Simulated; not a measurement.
# C$_{2}$H$_{7}$BSn: a changed input and its effect

System: C$_{2}$H$_{7}$BSn.
Method of the first run: RKS PBE0-D4/def2-TZVPP.

The geometry comes from this level: PBE0-D4/def2-TZVP. Text and figures count atoms from 1; the logs count them from 0 in places.

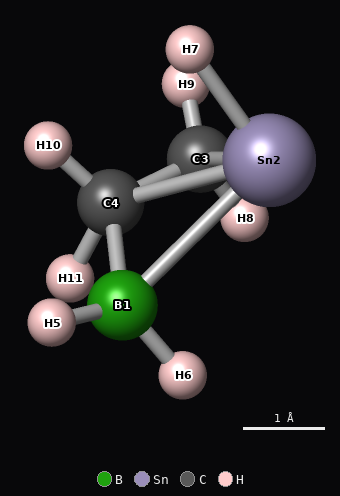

**Figure 1.** The structure (ball-and-stick view, seen at an oblique angle; atoms are numbered from 1 in the order of the input). Sticks mark near contacts.

### The input, the first run
```yaml
crystal:
  periodic: [false, false, false]
  atoms:
    - {symbol: B, position_ang: [-1.054654, 0.581228, -0.765663]}
    - {symbol: Sn, position_ang: [0.684059, 1.501481, 0.902257]}
    - {symbol: C, position_ang: [0.442542, -0.729016, 1.059351]}
    - {symbol: C, position_ang: [0.074617, -0.462738, -0.342668]}
    - {symbol: H, position_ang: [-1.116192, 0.899224, -1.913303]}
    - {symbol: H, position_ang: [-1.997996, 0.704674, -0.037724]}
    - {symbol: H, position_ang: [2.165633, 1.379145, -0.065773]}
    - {symbol: H, position_ang: [-0.386888, -0.928260, 1.731756]}
    - {symbol: H, position_ang: [1.299928, -1.370272, 1.226767]}
    - {symbol: H, position_ang: [0.849380, -0.648121, -1.080543]}
    - {symbol: H, position_ang: [-0.895031, -0.984245, -0.693955]}
basis:
  gaussian: {orbitals: def2-TZVPP}
hamiltonian: {xc: pbe0, dispersion: d4}
output: {orbitals: {seedname: orbitals}}
```

Launched with:
```bash
dft run in.yaml --threads 4 --pin off --events-out ev --progress --plain --max-ram 10444MiB
```

Hardware: 4 threads of Arm Neoverse V2, 23 GiB of memory available, shared host.

### Output (the first run)
```
Functional definition: PBE0
  parameter a = 0.25
  parameter kappa = 0.804
  parameter beta = 0.06672455060314922
  exchange = (1 - a)*pbe_x(kappa = kappa, mu = beta*pi^2/3) + a*exact_x
  correlation = pbe_c(beta = beta)
1403 factors; their error is unknown
mean field evaluation 1: about -8679.3079 eV, gradient 6.9e1 eV
mean field evaluation 2: about -8643.3119 eV, gradient 1.3e2 eV
mean field evaluation 4: about -8691.6836 eV, gradient 7.0e0 eV
mean field evaluation 8: about -8691.7897 eV, gradient 2.4e-1 eV
mean field evaluation 16: about -8691.8576 eV, gradient 2.9e-4 eV
mean field -8691.85761565 eV, -319.4198758225 hartree, gradient 3.0e-5 eV, S^2 0.000000; 0 other end points of the search recorded, 0 dependent functions left out
reference -8691.85765293 eV, -319.4198771925 hartree; 23, 23 occupied and 218, 218 virtual orbitals, 1403 factors
Total energy: -8692.06540848 eV, -319.4275120681 hartree
```

The input of the second run differs as follows (lines with − go, lines with + come):
```diff
-hamiltonian: {xc: pbe0, dispersion: d4}
+hamiltonian: {xc: {name: wB97X-V}}
```

Predict how the results change.

The total energies belong to different models, so their difference says nothing on which is more stable or more accurate. The HOMO goes from −6.50 to −8.54 eV. The LUMO goes from −1.89 to 0.01 eV. On the same kind of shared host the second run took about 2.8 times as long.

### Output (the second run)
```
Functional definition: wB97X-V
  parameter omega = 0.3/bohr
  parameter cx = 0.167
  parameter cx1 = 0.603
  parameter cx2 = 1.194
  parameter css0 = 0.556
  parameter css1 = -0.257
  parameter cos0 = 1.219
  parameter cos1 = -1.850
  parameter b = 6.0
  parameter c = 0.01
  exchange = spin_sum(e_x_unif_sr(omega)*poly(b97_u_x, 1 - cx, cx1, cx2)) + cx*exact_x_sr(omega) + exact_x_lr(omega)
  correlation = spin_sum(e_c_pw_same_spin*poly(b97_u_same, css0, css1))
      + integral(e_c_pw_opposite_spin*poly(b97_u_opposite, cos0, cos1)) + vv10(b, c)
1374 factors; their error is unknown
358 factors; integrals over basis functions are off by at most 9.6e-6 eV
mean field evaluation 1: about -8688.5134 eV, gradient 4.6e1 eV
mean field evaluation 2: about -8688.4238 eV, gradient 4.9e1 eV
mean field evaluation 4: about -8693.9670 eV, gradient 1.4e0 eV
mean field evaluation 8: about -8693.9792 eV, gradient 7.9e-2 eV
mean field evaluation 16: about -8694.0142 eV, gradient 2.1e-4 eV
mean field -8694.01421184 eV, -319.4991292707 hartree, gradient 2.0e-5 eV, S^2 0.000000; 0 other end points of the search recorded, 0 dependent functions left out
reference -8694.01420941 eV, -319.4991291815 hartree; 23, 23 occupied and 218, 218 virtual orbitals, 1374 factors
Total energy: -8694.01420941 eV, -319.4991291815 hartree
```

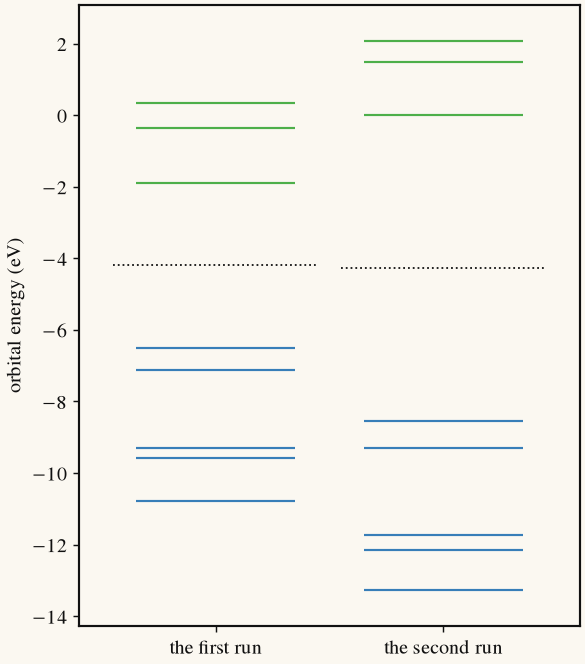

**Figure 2.** The five highest filled and three lowest empty orbital energies of the two runs; the dotted lines part filled from empty levels. The HOMO–LUMO gap is 4.60 eV in the first run and 8.55 eV in the second run.

### The two runs side by side

```csv
quantity,the first run,the second run
outcome,converged,converged
total energy (hartree),−319.427512,−319.499129
HOMO (eV),−6.50,−8.54
LUMO (eV),−1.89,0.01
basis functions,241,241
wall time (shared host),2.3 s,6.5 s
```
